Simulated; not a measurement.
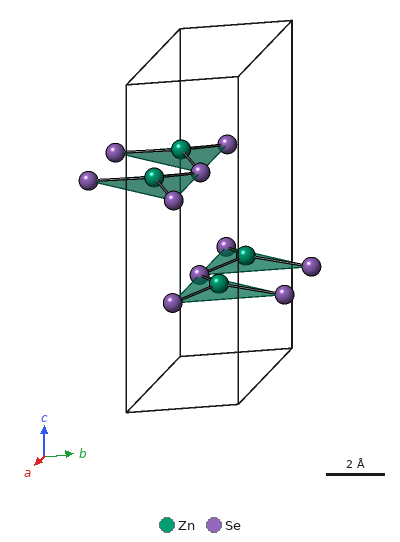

**Figure 1.** The input geometry (polyhedral view of the 2 × 1 repeat of the cell, with the vacuum cut short, seen slightly off an axis; polyhedra are completed across the faces of the cell).

Single-point calculation, with input and output: ZnSe

System: ZnSe (slab, 4 atoms in the cell).
Method: DFT PBE+D3(BJ), scalar-relativistic, plane waves, PAW, PAW set soft_1, no spin polarisation.

The input
```yaml
crystal:
  lattice:
    - [4.0653987105, 0.0, 0.0]
    - [-2.0326993553, 3.5207385598, 0.0]
    - [0.0, 0.0, 18.0124956059]
  atoms:
    - { symbol: Zn, position: [0.3333333333, 0.6666666667, 0.2640526836] }
    - { symbol: Se, position: [0.6666666667, 0.3333333333, 0.2498265703] }
    - { symbol: Zn, position: [0.8888888889, 1.2222222222, 0.5142261133] }
    - { symbol: Se, position: [0.5555555556, 1.5555555556, 0.5] }
basis:
  ecutwfc: 420
kpoints:
  mp_grid: { grid: [9, 9, 1] }
hamiltonian:
  xc: pbe
  pseudopotentials: { kind: paw, paw: { folder: soft_1 } }
  dispersion: d3bj
scf:
  occupations: { method: gaussian, width: 0.05 }
output:
  forces: true
  eigenvalues: true
efield:
  axis: 3
  dipole_correction: true
  ramp_width: 0.04
```

Hardware: 1 thread of Arm Neoverse V2, 24 GiB of memory available, shared host.

Launched with:
```bash
dft run input.yaml --threads 1 --pin off --max-ram 3072MiB --backend cpu --events-out ev --progress --plain --runs-dir out
```

The program's output
```
Engine: dft, aarch64-unknown-linux-gnu
Pseudopotentials: kind: paw
Pseudopotential: Zn, paw, valence charge 12, recommended cutoff 420 eV (normal), [file]
Pseudopotential: Se, paw, valence charge 16, recommended cutoff 420 eV (normal), [file]
Functional definition: PBE
  parameter kappa = 0.804
  parameter beta = 0.06672455060314922
  exchange = pbe_x(kappa = kappa, mu = beta*pi^2/3)
  correlation = pbe_c(beta = beta)
Crystal: 4 atoms, lattice volume = 257.817 Å³
Basis set: ecut = 420 eV, 5017 PW (Γ), exchange–correlation on 60×60×250 points (8 copies of the dense FFT grid, shifted against one another)
Bands: 34, of which v1, the nominal top of the filled ones, is band 28 counted from 1 (27 counted from 0)
Symmetry: 1 space group operations
Space group: P1 (ITA 1), of the structure as read, at distance tolerance 6.4e-5 Å
k-points: 41 of 81 (time reversal used)
Non-local potential: Zn, projectors of the file, l = 0: 2, l = 1: 2, l = 2: 3, l = 3: 1
Non-local potential: Se, projectors of the file, l = 0: 2, l = 1: 2, l = 2: 3, l = 3: 1
PAW form: soft (Blöchl's): semilocal exchange-correlation on the pseudo side does not see the compensation charge
PAW one-centre angular grid: Zn, 590 points (default); XC on 64 Gauss nodes
PAW one-centre angular grid: Se, 590 points (default); XC on 64 Gauss nodes
Initial density: superposition of atomic densities (neutral atoms: chi_scale 0, normalization atom)
Initial wavefunctions: pseudopotential atomic-orbital guess
Functional: x = pbe(κ = 0.804, μ = 0.2195149727645171), c = pbe(β = 0.06672455060314922)
SCF iter   1: F=—  HF=-17579.715610 eV  |F-HF|=—  |Δ(HF+E_count)|=         —  Δρ=2.51e-2  dr2=2.89e0  ethr=3.10e-3  p=-0.000 e·Å  D=-1.08e-5 V/Å  ΔV_dip=0.00 eV  dr2_dipole=6.24e-2  V_vac-E_F(+/−)=5.45/5.45 eV  ⟨swp⟩=8.2  Hψ=6955  notcnv=0
efield: sawtooth ramp at fractional position 0.8620 (placed from the atoms, in the widest stretch of the axis that holds none; the zero of the levels goes with the place), width 0.0400; the density the first Hamiltonian is built on has a dipole p = -0.000 e·Å; the dipole correction subtracts the counter field D = -1.08e-5 V/Å, which shifts the + side's vacuum level by +0.00 eV against the − side's; the planar-averaged density in the ramp window peaks in size at 1.6e-5 e/Å³
preconditioner: auto → Resta (q_TF=auto, 2.115 Å⁻¹)  ε∞=2.9  [insulator: Δε(μ)=2.064 eV  Ē_g=10.036 eV  σ=0.050 eV  W_gap=1.00  n_scr=54 (ndim 8)  ℏωp=13.9 eV  f_vac=0.564  D(μ)=0.00/eV (n_scr^D=0)  ε∞_Penn≈2.9  vacuum switching on, ρ_ref=7.3e-3 e/Å³]
SCF iter   2: F=—  HF=-17578.913530 eV  |F-HF|=—  |Δ(HF+E_count)|=   8.02e-1  Δρ=1.40e-2  dr2=3.36e-1  ethr=3.10e-3  p=0.083 e·Å  D=5.86e-2 V/Å  ΔV_dip=-1.05 eV  dr2_dipole=2.07e-5  V_vac-E_F(+/−)=4.66/5.72 eV  ⟨swp⟩=3.0  Hψ=2716  notcnv=0  defer=74
SCF iter   3: F=—  HF=-17578.828445 eV  |F-HF|=—  |Δ(HF+E_count)|=   8.51e-2  Δρ=5.55e-3  dr2=8.98e-2  ethr=5.99e-4  p=0.086 e·Å  D=6.06e-2 V/Å  ΔV_dip=-1.09 eV  dr2_dipole=4.96e-6  V_vac-E_F(+/−)=4.48/5.57 eV  ⟨swp⟩=2.0  Hψ=2550  notcnv=0  defer=74
SCF iter   4: F=—  HF=-17578.815613 eV  |F-HF|=—  |Δ(HF+E_count)|=   1.28e-2  Δρ=3.05e-3  dr2=1.31e-2  ethr=1.60e-4  p=0.085 e·Å  D=5.99e-2 V/Å  ΔV_dip=-1.08 eV  dr2_dipole=2.81e-7  V_vac-E_F(+/−)=4.47/5.55 eV  ⟨swp⟩=2.3  Hψ=2165  notcnv=0  defer=74
SCF iter   5: F=—  HF=-17578.818145 eV  |F-HF|=—  |Δ(HF+E_count)|=   2.53e-3  Δρ=5.86e-4  dr2=8.39e-4  ethr=2.33e-5  p=0.087 e·Å  D=6.11e-2 V/Å  ΔV_dip=-1.10 eV  dr2_dipole=6.27e-6  V_vac-E_F(+/−)=4.42/5.52 eV  ⟨swp⟩=2.0  Hψ=2262  notcnv=0  defer=75
SCF iter   6: F=—  HF=-17578.818258 eV  |F-HF|=—  |Δ(HF+E_count)|=   1.13e-4  Δρ=1.38e-4  dr2=6.05e-5  ethr=1.50e-6  p=0.087 e·Å  D=6.10e-2 V/Å  ΔV_dip=-1.10 eV  dr2_dipole=1.36e-7  V_vac-E_F(+/−)=4.42/5.52 eV  ⟨swp⟩=2.0  Hψ=2467  notcnv=0  defer=75
SCF iter   7: F=—  HF=-17578.818292 eV  |F-HF|=—  |Δ(HF+E_count)|=   3.45e-5  Δρ=7.64e-5  dr2=8.80e-6  ethr=1.08e-7  p=0.087 e·Å  D=6.11e-2 V/Å  ΔV_dip=-1.10 eV  dr2_dipole=4.20e-7  V_vac-E_F(+/−)=4.41/5.51 eV  ⟨swp⟩=3.0  Hψ=2175  notcnv=0  defer=75
SCF iter   8: F=—  HF=-17578.818301 eV  |F-HF|=—  |Δ(HF+E_count)|=   8.79e-6  Δρ=4.48e-5  dr2=2.95e-6  ethr=1.57e-8  p=0.087 e·Å  D=6.13e-2 V/Å  ΔV_dip=-1.10 eV  dr2_dipole=3.13e-8  V_vac-E_F(+/−)=4.41/5.51 eV  ⟨swp⟩=2.0  Hψ=2312  notcnv=0  defer=75
SCF iter   9: F=—  HF=-17578.818301 eV  |F-HF|=—  |Δ(HF+E_count)|=   1.03e-7  Δρ=2.71e-5  dr2=1.00e-6  ethr=5.26e-9  p=0.087 e·Å  D=6.13e-2 V/Å  ΔV_dip=-1.10 eV  dr2_dipole=7.18e-9  V_vac-E_F(+/−)=4.41/5.51 eV  ⟨swp⟩=2.0  Hψ=1975  notcnv=0  defer=75
SCF iter  10: F=-17578.818301 eV  HF=-17578.818301 eV  |F-HF|=9.10e-9  |Δ(HF+E_count)|=   3.93e-7  Δρ=3.59e-6  dr2=2.62e-8  ethr=1.79e-10  p=0.087 e·Å  D=6.13e-2 V/Å  ΔV_dip=-1.10 eV  dr2_dipole=6.77e-10  V_vac-E_F(+/−)=4.41/5.51 eV  ⟨swp⟩=11.2  Hψ=7548  notcnv=0
SCF 1 converged in 10 iterations: F = -17578.818301 eV  dr2 = 2.62e-8
  greatest PAW one-centre occupation: 1.000 electrons in one spin orbital (limit 2), on the Se atom at site 3 (counted from 0), in its partial waves of l = 2
```

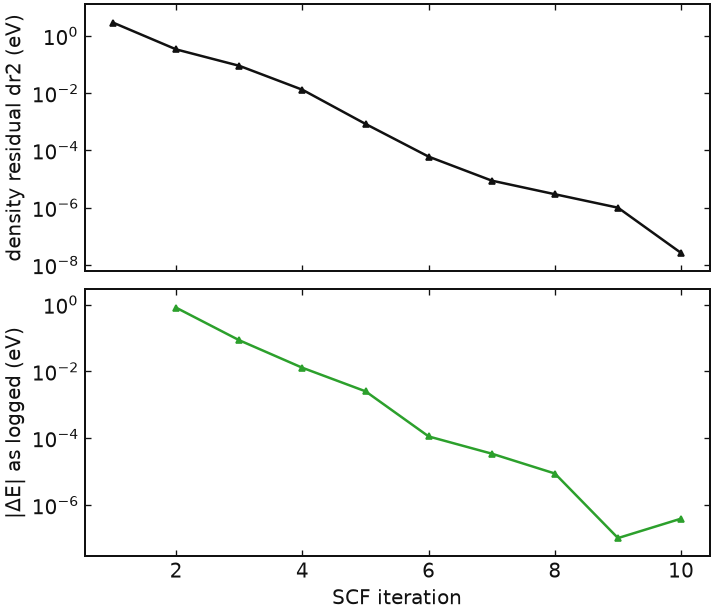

**Figure 2.** Convergence of the self-consistent field: density residual dr2 and size of the energy change against the SCF iteration. The residual falls at every step.

```
SCF converged after 10 iterations
Free energy (F): -17578.818301 eV
Harris-Foulkes:  -17578.818301 eV  (|F-HF|=9.10e-9)
Internal energy: -17578.818301 eV  (E = F + TS)
E sigma→0 (E₀):  -17578.818301 eV
Fermi energy:    -0.753199 eV
Dipole field:    D = 0.061322 V/Å  (p = 0.087370 e·Å, saw-weighted, corrected)
Work function:   Φ+ = 4.4096 eV   Φ− = 5.5142 eV
Levels:          The Fermi level and band energies are counted from a zero that moves with the ramp; work functions are not
--- Per-component energies (eV) ---
  E_band       = -1206.797603
  E_kinetic    = 514.500171
  E_local      = -29927.520091  (includes V_loc(G=0)·N_el)
  E_nonlocal   = 931.318376
  E_hartree    = 14385.855363
  E_xc         = -325.377585
  E_vxc        = -280.314627  (∫ρ·V_xc dr)
  E_paw        = -8055.823561  (= ΣΔE_a)
  E_vpaw       = -1216.557927  (= ΣTr[D̂ρ^β])
  E_aug_tail   = -0.001277  (compensation charges beyond the density's cutoff)
  E_efield     = 0.002679  (sawtooth field / dipole correction)
  E_vefield    = 0.068212  (∫n·V_field dr)
  E_ewald      = 4898.914298
  E_disp       = -0.686673  (pairwise vdW)
  E_smearing   = -0.000000  (= −TS)
  E_closure    = 0.000000  (closes the sum)
  Σ components = -17578.818301   (vs F -17578.818301, Δ=0.00e0)
--- Forces (eV/Å), atoms counted from 1 ---
  atom   1  Zn     0.00553006     0.00069034     0.06784885
  atom   2  Se     0.01718438    -0.01245421     0.03314890
  atom   3  Zn     0.00004559    -0.00354592    -0.04643681
  atom   4  Se    -0.02275755     0.01530864    -0.05459582
  max |Σ_I F_I| component: 3.49e-5 eV/Å
--- Band table (eV; the first three rows and the last of 41) ---
  k-point 0: bands = ["-48.2447", "-48.2447", "-48.1463", "-48.1461", "-48.1195", "-47.6757", "-47.6756", "-47.5760", "-47.5757", "-47.5488", "-14.2127", "-13.6434", "-8.3026", "-8.3024", "-7.8622", "-7.8619", "-7.7943", "-7.7371", "-7.7370", "-7.2970", "-7.2964", "-7.2286", "-3.5995", "-2.8095", "-1.9762", "-1.9747", "-1.4085", "-1.4073", "-0.0999", "0.5229", "3.0217", "4.2161", "4.4682", "4.6828"]
  k-point 1: bands = ["-48.2447", "-48.2447", "-48.1463", "-48.1461", "-48.1195", "-47.6757", "-47.6756", "-47.5760", "-47.5757", "-47.5487", "-14.1507", "-13.5814", "-8.3004", "-8.2763", "-7.8765", "-7.8632", "-7.7858", "-7.7349", "-7.7108", "-7.3112", "-7.2976", "-7.2202", "-3.5078", "-2.9379", "-2.6460", "-2.2697", "-2.1727", "-1.6057", "0.7014", "1.3411", "3.1470", "4.2680", "4.3821", "4.6247"]
  k-point 2: bands = ["-48.2448", "-48.2446", "-48.1463", "-48.1461", "-48.1194", "-47.6758", "-47.6756", "-47.5760", "-47.5757", "-47.5487", "-13.9857", "-13.4164", "-8.2805", "-8.2068", "-7.9079", "-7.8655", "-7.7672", "-7.7149", "-7.6414", "-7.3425", "-7.2999", "-7.2016", "-4.2673", "-3.7169", "-3.0932", "-2.6193", "-2.3483", "-2.0509", "1.5200", "2.1712", "3.2517", "3.9691", "4.4817", "4.7861"]
  k-point 40: bands = ["-48.2449", "-48.2446", "-48.1463", "-48.1461", "-48.1193", "-47.6758", "-47.6755", "-47.5760", "-47.5757", "-47.5485", "-13.6742", "-13.1051", "-8.1776", "-8.0638", "-7.9466", "-7.8712", "-7.7114", "-7.6120", "-7.4983", "-7.3813", "-7.3056", "-7.1460", "-5.8255", "-5.2567", "-3.5952", "-3.0297", "-2.4305", "-1.7399", "2.0192", "2.6101", "2.7908", "3.4540", "5.0438", "5.7718"]
```

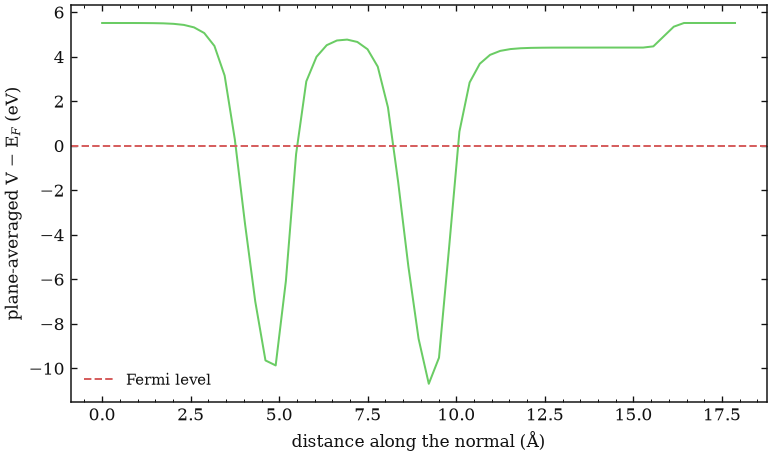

**Figure 3.** Plane average of the electrostatic potential energy of an electron across the cell, from the Fermi level. The vacuum level lies 4.41 eV above the Fermi level on the upper side and 5.51 eV on the lower.

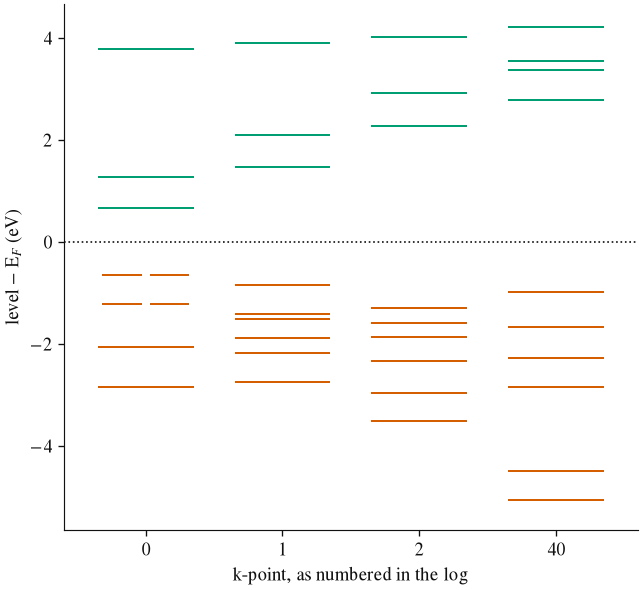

**Figure 4.** Kohn–Sham levels near the Fermi level (dotted) at the few k-points that the log prints; levels within 0.02 eV of each other stand side by side. Among these points the highest filled and lowest empty levels are 1.31 eV apart, which is the gap on the mesh.

Summary

```json
{"quantity": "outcome", "value": "converged"}
{"quantity": "electrons treated", "value": "56"}
{"quantity": "free energy", "value": "−17578.8183 eV"}
{"quantity": "work function, top face", "value": "4.41 eV"}
{"quantity": "work function, bottom face", "value": "5.51 eV"}
{"quantity": "Fermi energy", "value": "−0.753 eV"}
{"quantity": "gap on the k-point mesh", "value": "1.31 eV"}
{"quantity": "work function (upper face)", "value": "4.41 eV"}
{"quantity": "largest force (length of the vector)", "value": "0.068 eV/Å"}
{"quantity": "wall time", "value": "35 s"}
{"quantity": "peak memory", "value": "0.57 GiB"}
```
